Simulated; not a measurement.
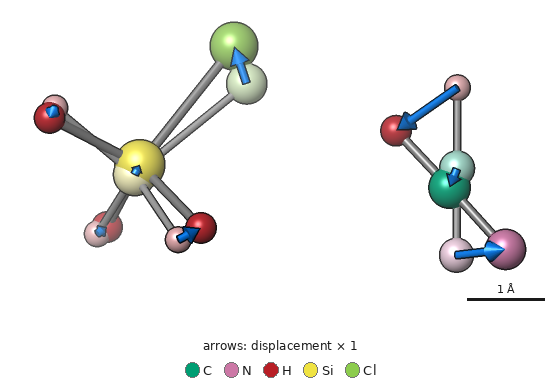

A relaxation of CH$_{4}$ClNSi (coarse preliminary run). The starting structure is drawn faded, the final one solid; blue arrows show the displacements, at their true length. The two geometries are superimposed by the best rigid fit.

A ball-and-stick model, seen face on.

All numbers below come from an electronic-structure code, RKS PBE-D4/def2-SVP. Set-up: force threshold 0.03 eV/Å; at most 250 steps.

### What happened in the run?

Over 10 geometry steps the energy falls by 0.266 eV. The largest force component goes from 2.9 to 0.019 eV/Å. The largest move after the best rigid fit is that of an H atom, 1.05 Å. By element the largest moves are H 1.05 Å, N 0.78 Å, Cl 0.52 Å, C 0.27 Å, Si 0.15 Å. Among the contacts that change: Cl–Si 2.013 → 2.099 Å, H–Si 1.454 → 1.498 Å, C–H 1.058 → 1.093 Å, C–N 1.137 → 1.168 Å.

Limits of the set-up: the start holds two separate molecules, 3.0 Å apart at their closest, whose relative position is a soft coordinate.

The run behind this (8 atoms in its input) took 8.5 s (wall time) on 4 threads of Arm Neoverse V2. Launch command: `dft run in.yaml --threads 4 --pin off --events-out ev --progress --plain --max-ram 9574MiB`. The host was shared, so the time is rough. The program was a development build.
